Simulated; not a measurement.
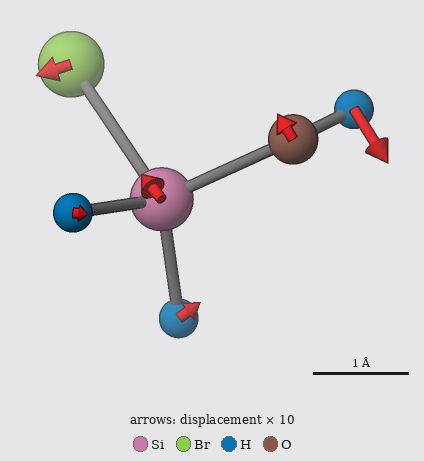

A relaxation of SiH3OBr. The starting structure is drawn; red arrows show the displacements, 10 times their true length. The two geometries are superimposed by the best rigid fit.

Style: ball-and-stick. Shown from a free direction.

Method: RKS PBE0-D4/def2-TZVP.

Input
```yaml
crystal:
  periodic: [false, false, false]
  atoms:
    - {symbol: Si, position_ang: [-0.611404, -0.851170, -0.301220]}
    - {symbol: Br, position_ang: [1.624566, -1.003545, -0.573724]}
    - {symbol: H, position_ang: [-1.234009, -1.603746, -1.404589]}
    - {symbol: H, position_ang: [-0.861049, -1.456753, 1.024828]}
    - {symbol: O, position_ang: [-1.079911, 0.696706, -0.415503]}
    - {symbol: H, position_ang: [-0.613240, 1.343303, 0.128862]}
basis:
  gaussian: {orbitals: def2-TZVP}
hamiltonian: {xc: pbe0, dispersion: d4}
relax: {f_tol: 0.005, max_steps: 200}
```

Atoms of which element are displaced furthest, and by how much?

Hydrogen: up to 0.073 Å, against 0.043 Å for silicon.

Describe the change and its energy.

The atom that moves furthest after the best rigid fit is H6 (0.073 Å). Largest moves by element: H 0.073 Å, Si 0.043 Å, Br 0.040 Å, O 0.033 Å. Some distances before and after: Si1–Br2 2.258 → 2.223 Å, Si1–O5 1.621 → 1.633 Å, O5–H6 0.966 → 0.959 Å. After 7 accepted moves (8 points after the start) the energy has fallen by 1.62 kJ/mol. Largest force component: 0.71 eV/Å at the start, 0.00024 eV/Å at the end. The line search rejected the trial step at point 7 of the run, counted from 0.

Run time: the PBE0-D4/def2-TZVP relaxation behind this (6 atoms in its input) needed 14 s (wall time) on 4 threads (processor not recorded). The program was a development build.
